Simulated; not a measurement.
# Structure: Ta₂CF₂ MXene bilayer

Ta₂CF₂ MXene bilayer; a = 3.187 Å in the plane. Cell and atoms were relaxed with PBE with D3(BJ) dispersion.

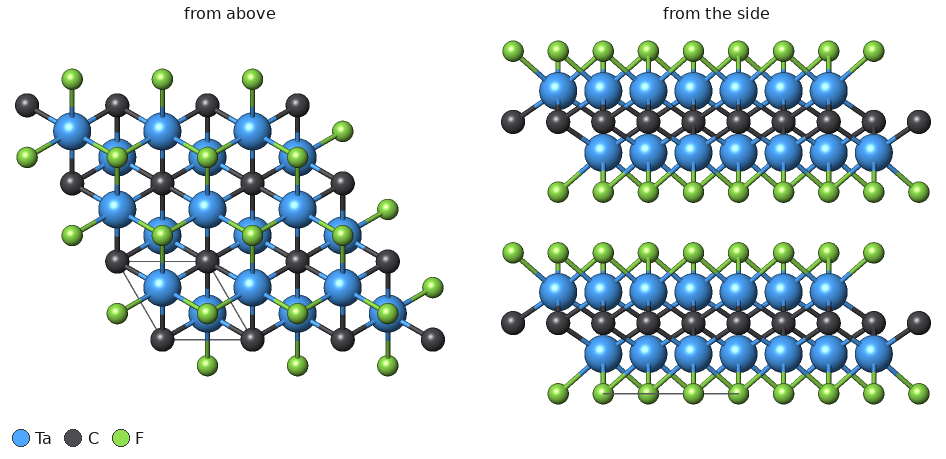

Two layers lie on one another. The gap between them, from the highest nuclei of one to the lowest of the next, measures 2.15 Å, and no bonds cross it. The closest atoms on its two sides are 2.83 Å apart. Each Ta has three C and three F neighbours, 2.14–2.32 Å away, at the corners of a distorted octahedron. Seen from above, the upper and lower neighbours of Ta show at different places, turned by about 60°, which tells the octahedron from a prism.

Cost of the run (cell relaxation, PBE-D3(BJ), Ta2CF2, 10 atoms, k-mesh 12×12×1, cutoff 420 eV): 28 s of wall time on 4 threads of AMD EPYC 9R45 (Zen 5), shared host.
